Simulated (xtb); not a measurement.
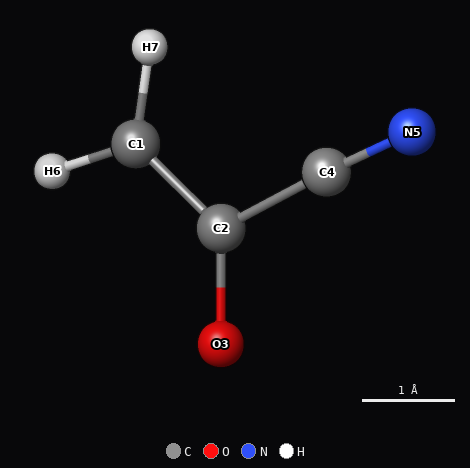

The structure as given in the input (ball-and-stick view, seen at an oblique angle; atoms are numbered from 1 in the order of the input). Bond lengths as drawn: C–C 1.37 to 1.45 Å, C–H 1.08 Å, C–N 1.15 Å and C–O 1.27 Å.

# Geometry relaxation of C$_{3}$H$_{2}$NO (charge −1) (part 1 of 3)

- system: C$_{3}$H$_{2}$NO, charge −1, SMILES C=C([O-])C#N
- method: GFN2-xTB (xtb 6.7.1)

The geometry comes from this level: GFN2-xTB.

The input (struc.xyz):
```
7

C      0.44803000    -0.36725000     0.86812000
C     -0.55853000     0.04022000     0.03792000
O     -1.81108000     0.08449000     0.23794000
C     -0.07136000     0.47887000    -1.25633000
N      0.26584000     0.83274000    -2.30241000
H      0.24744000    -0.72404000     1.86664000
H      1.47966000    -0.34502000     0.54813000
```

Launched with:
```bash
xtb --ohess vtight -c -1 --gfn2 -- struc.xyz > struc.out
```

Log:
```
* xtb version 6.7.1
   ID    Z sym.   atoms
    1    6 C      1, 2, 4
    2    8 O      3
    3    7 N      5
    4    1 H      6, 7

           -------------------------------------------------
          |                Calculation Setup                |
           -------------------------------------------------

          program call               : xtb --ohess vtight -c -1 --gfn2 -- struc.xyz
          coordinate file            : struc.xyz
          omp threads                :                     1

           -------------------------------------------------
          |                 G F N 2 - x T B                 |
           -------------------------------------------------

      * Hamiltonian:
        H0-scaling (s, p, d)           1.850000    2.230000    2.230000
        zeta-weighting                 0.500000
      * Dispersion:
        s8                             2.700000
        a1                             0.520000
        a2                             5.000000
        s9                             5.000000
      * Repulsion:
        kExp                           1.500000    1.000000
        rExp                           1.000000
      * Coulomb:
        alpha                          2.000000
        third order                    shell-resolved
        anisotropic                    true
        a3                             3.000000
        a5                             4.000000
        cn-shift                       1.200000
        cn-exp                         4.000000
        max-rad                        5.000000

          ...................................................
          :                      SETUP                      :
          :.................................................:
          :  # basis functions                  22          :
          :  # atomic orbitals                  22          :
          :  # shells                           12          :
          :  # electrons                        26          :
          :  max. iterations                   250          :
          :  Hamiltonian                  GFN2-xTB          :
          :  restarted?                      false          :
          :  GBSA solvation                  false          :
          :  PC potential                    false          :
          :  electronic temp.          300.0000000     K    :
          :  accuracy                    1.0000000          :
          :  -> integral cutoff          0.2500000E+02      :
          :  -> integral neglect         0.1000000E-07      :
          :  -> SCF convergence          0.1000000E-05 Eh   :
          :  -> wf. convergence          0.1000000E-03 e    :
          :  Broyden damping             0.4000000          :
          :  net charge                         -1          :
          :  unpaired electrons                  0          :
          ...................................................

 iter      E             dE          RMSdq      gap      omega  full diag
   1    -14.7255208 -0.147255E+02  0.712E+00    4.16       0.0  T
   2    -14.7598671 -0.343463E-01  0.427E+00    3.01       1.0  T
   3    -14.7520998  0.776731E-02  0.264E+00    2.66       1.0  T
   4    -14.7786294 -0.265297E-01  0.106E+00    2.42       1.0  T
   5    -14.7818985 -0.326905E-02  0.195E-01    2.57       1.0  T
   6    -14.7819579 -0.593974E-04  0.110E-01    2.58       1.0  T
   7    -14.7819552  0.273683E-05  0.644E-02    2.58       1.0  T
   8    -14.7819776 -0.224659E-04  0.174E-02    2.57       2.2  T
   9    -14.7819776  0.105262E-07  0.109E-02    2.58       3.5  T
  10    -14.7819781 -0.464548E-06  0.180E-03    2.58      21.1  T
  11    -14.7819781  0.965413E-09  0.102E-03    2.58      37.0  T
  12    -14.7819781 -0.735279E-08  0.113E-04    2.58     334.9  T
  13    -14.7819781 -0.587459E-10  0.224E-05    2.58    1689.9  T

   *** convergence criteria satisfied after 13 iterations ***

         #    Occupation            Energy/Eh            Energy/eV
      -------------------------------------------------------------
         1        2.0000           -0.4567502             -12.4288
       ...           ...                  ...                  ...
         7        2.0000           -0.3046371              -8.2896
         8        2.0000           -0.2767683              -7.5313
         9        2.0000           -0.2650319              -7.2119
        10        2.0000           -0.2567035              -6.9853
        11        2.0000           -0.2444790              -6.6526
        12        2.0000           -0.1586467              -4.3170
        13        2.0000           -0.1434858              -3.9044 (HOMO)
        14                         -0.0487226              -1.3258 (LUMO)
        15                         -0.0191141              -0.5201
        16                          0.0850695               2.3149
        17                          0.3086608               8.3991
        18                          0.3406772               9.2703
       ...                                ...                  ...
        22                          1.2786801              34.7947
      -------------------------------------------------------------
                  HL-Gap            0.0947632 Eh            2.5786 eV
             Fermi-level           -0.0961042 Eh           -2.6151 eV

 SCC (total)                   0 d,  0 h,  0 min,  0.005 sec
 SCC setup                      ...        0 min,  0.000 sec (  1.563%)
 Dispersion                     ...        0 min,  0.000 sec (  0.850%)
 classical contributions        ...        0 min,  0.000 sec (  0.144%)
 integral evaluation            ...        0 min,  0.001 sec ( 11.253%)
 iterations                     ...        0 min,  0.003 sec ( 62.226%)
 molecular gradient             ...        0 min,  0.001 sec ( 21.983%)
 printout                       ...        0 min,  0.000 sec (  1.694%)

         :::::::::::::::::::::::::::::::::::::::::::::::::::::
         ::                     SUMMARY                     ::
         :::::::::::::::::::::::::::::::::::::::::::::::::::::
         :: total energy             -14.565967693465 Eh    ::
         :: gradient norm              0.000535874562 Eh/a0 ::
         :: HOMO-LUMO gap              2.578639211263 eV    ::
         ::.................................................::
         :: SCC energy               -14.781977402058 Eh    ::
         :: -> isotropic ES            0.168384996725 Eh    ::
         :: -> anisotropic ES          0.009440923422 Eh    ::
         :: -> anisotropic XC          0.014580402037 Eh    ::
         :: -> dispersion             -0.004182445622 Eh    ::
         :: repulsion energy           0.216009708593 Eh    ::
         :: add. restraining           0.000000000000 Eh    ::
         :: total charge              -1.000000000000 e     ::
         :::::::::::::::::::::::::::::::::::::::::::::::::::::

      -----------------------------------------------------------
     |                   =====================                   |
     |                        A N C O P T                        |
     |                   =====================                   |
     |               Approximate Normal Coordinate               |
     |                Rational Function Optimizer                |
      -----------------------------------------------------------

          ...................................................
          :                      SETUP                      :
          :.................................................:
          :   optimization level         verytight          :
          :   max. optcycles                   200          :
          :   ANC micro-cycles                  20          :
          :   degrees of freedom                15          :
          :.................................................:
          :   RF solver                   davidson          :
          :   write xtbopt.log                true          :
          :   linear?                        false          :
          :   energy convergence         0.1000000E-06 Eh   :
          :   grad. convergence          0.2000000E-03 Eh/α :
          :   maximum RF displ.          1.0000000          :
          :   Hlow (freq-cutoff)         0.1000000E-01      :
          :   Hmax (freq-cutoff)         5.0000000          :
          :   S6 in model hess.         20.0000000          :
          ...................................................

generating ANC from exact Hessian ...
Using Lindh-Hessian (1995)
 Shifting diagonal of input Hessian by    9.4241929706173639E-003
 Lowest  eigenvalues of input Hessian
    0.000000    0.000000    0.000000    0.000000    0.000000    0.000000
    0.010000    0.025708    0.044765    0.049938    0.115303    0.119437
    0.177463    0.205568    0.354949    0.521057    0.827300    1.241549
 Highest eigenvalues
    0.521057    0.827300    1.241549    1.571511    2.172321    2.540856

........................................................................
.............................. CYCLE    1 ..............................
........................................................................

 iter      E             dE          RMSdq      gap      omega  full diag
   1    -14.7819781 -0.147820E+02  0.483E-06    2.58       0.0  T
   2    -14.7819781 -0.461853E-13  0.293E-06    2.58   12878.4  T
   3    -14.7819781 -0.301981E-13  0.173E-06    2.58   21825.3  T
     SCC iter.                  ...        0 min,  0.001 sec
     gradient                   ...        0 min,  0.001 sec
 * total energy  :   -14.5659677 Eh     change       -0.1129763E-11 Eh
   gradient norm :     0.0005358 Eh/α   predicted     0.0000000E+00 (-100.00%)
   displ. norm   :     0.0307906 α      lambda       -0.5168580E-05
   maximum displ.:     0.0291066 α      in ANC's #1, #2, #4, ...

........................................................................
.............................. CYCLE    2 ..............................
........................................................................

 iter      E             dE          RMSdq      gap      omega  full diag
   1    -14.7816719 -0.147817E+02  0.123E-01    2.57       0.0  T
   2    -14.7816730 -0.107140E-05  0.688E-02    2.58       1.0  T
   3    -14.7816731 -0.116897E-06  0.780E-03    2.58       4.8  T
   4    -14.7816734 -0.329392E-06  0.198E-03    2.58      19.1  T
   5    -14.7816734 -0.482795E-08  0.569E-04    2.58      66.4  T
   6    -14.7816734 -0.858620E-10  0.120E-04    2.58     315.9  T
     SCC iter.                  ...        0 min,  0.001 sec
     gradient                   ...        0 min,  0.001 sec
 * total energy  :   -14.5659450 Eh     change        0.2264576E-04 Eh
   gradient norm :     0.0025934 Eh/α   predicted    -0.2587367E-05 (-111.43%)
   displ. norm   :     0.0154574 α      lambda       -0.3142867E-04
   maximum displ.:     0.0131638 α      in ANC's #1, #2, #4, ...

........................................................................
.............................. CYCLE    3 ..............................
........................................................................

 iter      E             dE          RMSdq      gap      omega  full diag
   1    -14.7818239 -0.147818E+02  0.601E-02    2.58       0.0  T
   2    -14.7818241 -0.247338E-06  0.336E-02    2.58       1.1  T
   3    -14.7818241 -0.960944E-08  0.416E-03    2.58       9.1  T
   4    -14.7818242 -0.949344E-07  0.102E-03    2.58      37.2  T
   5    -14.7818242 -0.879844E-09  0.313E-04    2.58     120.6  T
   6    -14.7818242 -0.344045E-10  0.790E-05    2.58     478.2  T
     SCC iter.                  ...        0 min,  0.001 sec
     gradient                   ...        0 min,  0.001 sec
 * total energy  :   -14.5659659 Eh     change       -0.2081786E-04 Eh
   gradient norm :     0.0008091 Eh/α   predicted    -0.1571848E-04 ( -24.50%)
   displ. norm   :     0.0143372 α      lambda       -0.5255014E-05
   maximum displ.:     0.0131852 α      in ANC's #1, #2, #3, ...

........................................................................
.............................. CYCLE    4 ..............................
........................................................................

 iter      E             dE          RMSdq      gap      omega  full diag
   1    -14.7818924 -0.147819E+02  0.588E-02    2.58       0.0  T
   2    -14.7818926 -0.235946E-06  0.328E-02    2.58       1.2  T
   3    -14.7818927 -0.511654E-07  0.307E-03    2.58      12.3  T
   4    -14.7818927 -0.481303E-07  0.904E-04    2.58      41.8  T
   5    -14.7818927 -0.827482E-09  0.176E-04    2.58     215.2  T
     SCC iter.                  ...        0 min,  0.001 sec
     gradient                   ...        0 min,  0.001 sec
 * total energy  :   -14.5659677 Eh     change       -0.1877745E-05 Eh
   gradient norm :     0.0003495 Eh/α   predicted    -0.2626278E-05 (  39.86%)
   displ. norm   :     0.0067497 α      lambda       -0.1026404E-05
   maximum displ.:     0.0064501 α      in ANC's #1, #4, #2, ...

........................................................................
.............................. CYCLE    5 ..............................
........................................................................

 iter      E             dE          RMSdq      gap      omega  full diag
   1    -14.7819140 -0.147819E+02  0.273E-02    2.58       0.0  T
   2    -14.7819141 -0.510363E-07  0.153E-02    2.58       2.5  T
   3    -14.7819141 -0.362435E-08  0.183E-03    2.58      20.6  T
   4    -14.7819141 -0.186748E-07  0.442E-04    2.58      85.5  T
   5    -14.7819141 -0.129319E-09  0.102E-04    2.58     369.0  T
     SCC iter.                  ...        0 min,  0.001 sec
     gradient                   ...        0 min,  0.001 sec
 * total energy  :   -14.5659685 Eh     change       -0.7096772E-06 Eh
   gradient norm :     0.0001374 Eh/α   predicted    -0.5143340E-06 ( -27.53%)
   displ. norm   :     0.0020974 α      lambda       -0.1072729E-06
   maximum displ.:     0.0012445 α      in ANC's #1, #4, #2, ...

........................................................................
.............................. CYCLE    6 ..............................
........................................................................

 iter      E             dE          RMSdq      gap      omega  full diag
   1    -14.7818948 -0.147819E+02  0.606E-03    2.58       0.0  T
   2    -14.7818948 -0.192461E-08  0.346E-03    2.58      10.9  T
   3    -14.7818948 -0.543777E-09  0.269E-04    2.58     140.4  T
   4    -14.7818948 -0.107827E-09  0.198E-04    2.58     190.8  T
     SCC iter.                  ...        0 min,  0.001 sec
     gradient                   ...        0 min,  0.001 sec
 * total energy  :   -14.5659685 Eh     change       -0.1104364E-07 Eh
   gradient norm :     0.0001198 Eh/α   predicted    -0.5298516E-07 ( 379.78%)
   displ. norm   :     0.0008964 α      lambda       -0.5549384E-07
   maximum displ.:     0.0005842 α      in ANC's #4, #1, #2, ...

   *** GEOMETRY OPTIMIZATION CONVERGED AFTER 6 ITERATIONS ***

------------------------------------------------------------------------
 total energy gain   :        -0.0000008 Eh       -0.0005 kcal/mol
 total RMSD          :         0.0033291 a0        0.0018 Å
 total power (kW/mol):        -0.0003372 (step)   -0.1221 (real)
------------------------------------------------------------------------

 ANCopt (total)                0 d,  0 h,  0 min,  0.017 sec
 optimizer setup                ...        0 min,  0.000 sec (  0.563%)
 model hessian                  ...        0 min,  0.000 sec (  0.995%)
 ANC generation                 ...        0 min,  0.000 sec (  0.543%)
 coordinate transformation      ...        0 min,  0.000 sec (  0.235%)
 single point calculation       ...        0 min,  0.015 sec ( 91.796%)
 optimization log               ...        0 min,  0.000 sec (  2.055%)
 hessian update                 ...        0 min,  0.000 sec (  0.160%)
 rational function              ...        0 min,  0.000 sec (  2.268%)

================
 final structure:
================
7
 xtb: 6.7.1 (unknown-commit)
C            0.44828011881733       -0.36743586866592        0.86817903057084
C           -0.55810698000740        0.03976909929951        0.03748470836864
O           -1.81065749935155        0.08424156160509        0.23763544294141
C           -0.07136236792098        0.47687317358120       -1.25717658329948
N            0.26487800139464        0.83534738873209       -2.30211219071024
H            0.24689693978921       -0.72205108272537        1.86746493319042
H            1.48007178727875       -0.34673427182660        0.54853465893841

 Bond Distances (Angstroems)
 ---------------------------
C1-C2=1.3670         C1-H6=1.0793         C1-H7=1.0804         C2-C1=1.3670         C2-O3=1.2692         C2-C4=1.4506
O3-C2=1.2692         C4-C2=1.4506         C4-N5=1.1548         N5-C4=1.1548         H6-C1=1.0793         H7-C1=1.0804
 C  H  Rav=1.0798 sigma=0.0005  Rmin=1.0793  Rmax=1.0804     2
 C  C  Rav=1.4088 sigma=0.0418  Rmin=1.3670  Rmax=1.4506     2
 N  C  Rav=1.1548 sigma=0.0000  Rmin=1.1548  Rmax=1.1548     1
 O  C  Rav=1.2692 sigma=0.0000  Rmin=1.2692  Rmax=1.2692     1

 selected bond angles (degree)
```

The xtb run behind this (7 atoms in its input) needed 0.16 s (wall time) on one thread of Arm Neoverse N1. The host was shared, so the time is rough.
